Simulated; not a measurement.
## 2H-MoTe2 bilayer, 2H (AA'): gap against applied field, fitted and tested on a withheld row

System: 2H-MoTe2 bilayer, 2H (AA'), 4 Te and 2 Mo in the cell. Cell as run: a = 3.440, b = 3.440, c = 28.295 Å, angles 90.0, 90.0, 120.0°, 6 atoms. From the study “2H-MoTe2 bilayer (2H stacking) in a perpendicular field”.

Method: plane-wave DFT, PBEsol-D3(BJ), built-in PAW; response to a field along the normal, atoms held. Semilocal functionals give gaps that are too small, and excitons are not included. Spin-orbit coupling is left out, which matters for the bands of elements this heavy.

The smaller of the gaps on the path and on the k-mesh, counted as 0 under 0.03 eV.

Computed values, one withheld:

| applied field (V/Å) | gap (eV) |
| --- | --- |
| -0.2 | 0.6372 |
| -0.1 | ? |
| 0 | 0.6412 |
| 0.1 | 0.6402 |
| 0.2 | 0.6372 |
| 0.35 | 0.6291 |

Choose a law, fit it, and give the withheld gap (applied field = -0.1 V/Å).

**Law.** A field shifts band edges to first order where they sit on different layers and to second order through mixing, so the gap is fitted as a parabola in the field. In symbols, E_g = c0 + c1 F + c2 F², with gap in eV.

**Fit.** Least squares on 5 rows gives c0 = 0.641177, c1 = 6.5862e-5 and c2 = -0.098882.

| applied field (V/Å) | computed | fit | computed − fit |
| --- | --- | --- | --- |
| -0.2 | 0.6372 | 0.63721 | -0.00001 |
| 0 | 0.6412 | 0.64118 | 0.00002 |
| 0.1 | 0.6402 | 0.64019 | 0.00001 |
| 0.2 | 0.6372 | 0.63723 | -0.00003 |
| 0.35 | 0.6291 | 0.62909 | 0.00001 |

The linear term is 6.6e-5 eV per V/Å and the quadratic one -0.0989 eV per (V/Å)².

**Prediction.** At applied field = -0.1 V/Å the law predicts 0.64018 eV. The computed value is 0.6402 eV, within one unit of its last digit of the prediction. The row lies between fitted rows, so this is an interpolation. The miss is of the size of the rounding of the printed values.

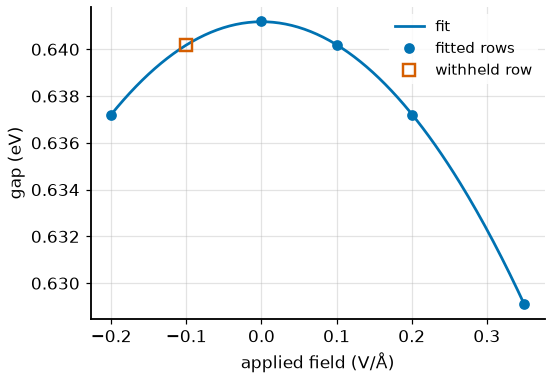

The rows, the fitted law and the withheld row.

Measured cost of this study's runs, whether or not they are used above (PBEsol-D3(BJ), Te2Mo, 6 atoms, k-mesh 18×18×1, cutoff 420 eV), all on 4 threads of Arm Neoverse V2, shared host:

| run | runs | wall time |
| --- | --- | --- |
| SCF, bands and DOS | 2 | 39 to 43 s each |
| SCF and bands | 4 | 34 to 35 s each |

[Hosts, paths, dates, database ids (printed as entryN), source tags and the programs' standing remarks are cut or masked in the printed files.]

[Maps of the electrostatic potential energy from the program leave out the sawtooth potential of an applied field or a dipole correction, so their vacuum need not be flat; planar profiles and work functions include it.]
